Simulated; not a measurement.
**PH₄+ (singlet): inputs that go wrong at scale of all distances = 1.310**

3 inputs are run for PH₄+ (singlet) as typed; the log has to tell whether the result can be used and what must change.

Program: an electronic-structure code, Gaussian basis. Level of theory: the settings change from run to run. These are calculated values, not measurements.

15 further runs of the same task are left out: 4 for a known fault of the program, 8 that didn't finish, 3 set aside as unsound or not needed.

### Step 1. What is computed

The geometry derives from a PBE0/def2-TZVP stationary point (not a proven minimum). All distances are scaled together.

5 atoms, charge 1, spin multiplicity 1.

Atoms are counted from 1 here; the program's logs count them from 0.

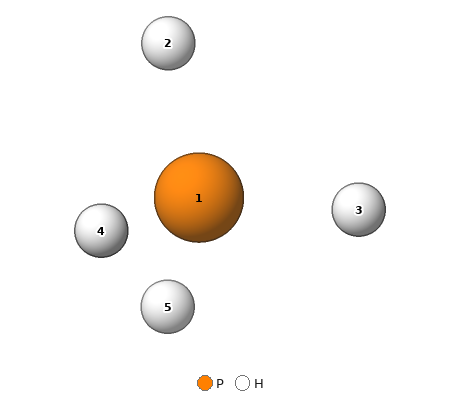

The structure; phosphorus orange, hydrogen white; atoms are numbered from 1 in the order of the file.

### Step 2. Input 1

The input, in.yaml:

```yaml
crystal:
  periodic: [false, false, false]
  atoms:
    - {symbol: P, position_ang: [0.000000, 0.000000, 0.000000]}
    - {symbol: H, position_ang: [1.057397, 1.061471, 1.059136]}
    - {symbol: H, position_ang: [-1.062382, -1.056093, 1.059523]}
    - {symbol: H, position_ang: [-1.056283, 1.057194, -1.064511]}
    - {symbol: H, position_ang: [1.061269, -1.062571, -1.054148]}
basis:
  gaussian: {orbitals: x2c-TZVPPall, fitting: {mean_field: def2-universal-jkfit}}
total_charge: 1
correlation: {method: fic_mrcisd_q, electrons: outside_noble_gas, active_space: {window: {electrons: 2, orbitals: 2}, places: [1, 2]}}
accuracy: high
```

The run is started by

```
$ dft run in.yaml --threads 1 --pin off --events-out ev --progress --plain --max-ram 2393MiB
```

What it wrote:

```text
Error: invalid value for `correlation.active_space`: name one of window, places and ras
```

Wall time 0.03 s (1 thread of Arm Neoverse V2, shared host).

Diagnosis: The run was refused. The active space is defined twice. To mend it, keep one definition.

### Step 3. Input 2

The input, in.yaml:

```yaml
crystal:
  periodic: [false, false, false]
  atoms:
    - {symbol: P, position_ang: [0.000000, 0.000000, 0.000000]}
    - {symbol: H, position_ang: [1.057397, 1.061471, 1.059136]}
    - {symbol: H, position_ang: [-1.062382, -1.056093, 1.059523]}
    - {symbol: H, position_ang: [-1.056283, 1.057194, -1.064511]}
    - {symbol: H, position_ang: [1.061269, -1.062571, -1.054148]}
basis:
  gaussian: {orbitals: def2-mTZVP}
total_charge: 1
correlation: {active_space: {window: {electrons: 2, orbitals: 2}}}
magnetization: {spin_polarized: true, initial_magnetization: 0}
```

Launched as before.

What it wrote:

```text
Error: invalid value for `correlation.active_space`: it starts from restricted Hartree–Fock orbitals; set hamiltonian.xc: hf without magnetization.spin_polarized
```

Wall time 0.03 s (1 thread of Arm Neoverse V2, shared host).

What is wrong: The run was refused. An active space is asked on unrestricted orbitals. To mend it, drop spin_polarized: true.

### Step 4. Input 3

The input, in.yaml:

```yaml
crystal:
  periodic: [false, false, false]
  atoms:
    - {symbol: P, position_ang: [0.000000, 0.000000, 0.000000]}
    - {symbol: H, position_ang: [1.057397, 1.061471, 1.059136]}
    - {symbol: H, position_ang: [-1.062382, -1.056093, 1.059523]}
    - {symbol: H, position_ang: [-1.056283, 1.057194, -1.064511]}
    - {symbol: H, position_ang: [1.061269, -1.062571, -1.054148]}
basis:
  gaussian: {orbitals: def2-mTZVP}
total_charge: 1
magnetization: {spin_polarized: false}
correlation: {method: dmrg, electrons: outside_noble_gas}
output: {forces: true}
```

Same command.

What it wrote:

```text
Error: YAML parse error: error: line 13 column 23: unknown variant `dmrg`, expected one of mp2, rpa, ccsd, ccsd_t, bccd, bccd_t, ccsdt, ccsdt_q, ccsdt_q_b, ccsdtq, fci, sc_nevpt2, fic_nevpt4_sd, fic_mrcisd_q, fic_mrcisd_q_relaxed
  --> <input>:13:23
   |
11 | total_charge: 1
12 | magnetization: {spin_polarized: false}
13 | correlation: {method: dmrg, electrons: outside_noble_gas}
   |                       ^ unknown variant `dmrg`, expected one of mp2, rpa, ccsd, ccsd_t, bccd, bccd_t, ccsdt, ccsdt_q, ccsdt_q_b, ccsdtq, fci, sc_nevpt2, fic_nevpt4_sd, fic_mrcisd_q, fic_mrcisd_q_relaxed
14 | output: {forces: true}
   |
```

Wall time 0.03 s (1 thread of Arm Neoverse V2, shared host).

**Diagnosis.** The run was refused. The method's name isn't one that the program knows. Fix: name one from the list in the message.

### Step 5. How the runs ended

```tsv
input	level	ended	cause	time
1	MRCISD+Q(2,2)/x2c-TZVPPall	refused	the active space is defined twice	0.03 s
2	CASSCF(2,2)/def2-mTZVP	refused	an active space is asked on unrestricted orbitals	0.03 s
3	'dmrg'/def2-mTZVP	refused	the method's name isn't one that the program knows	0.03 s
```

3 refused.
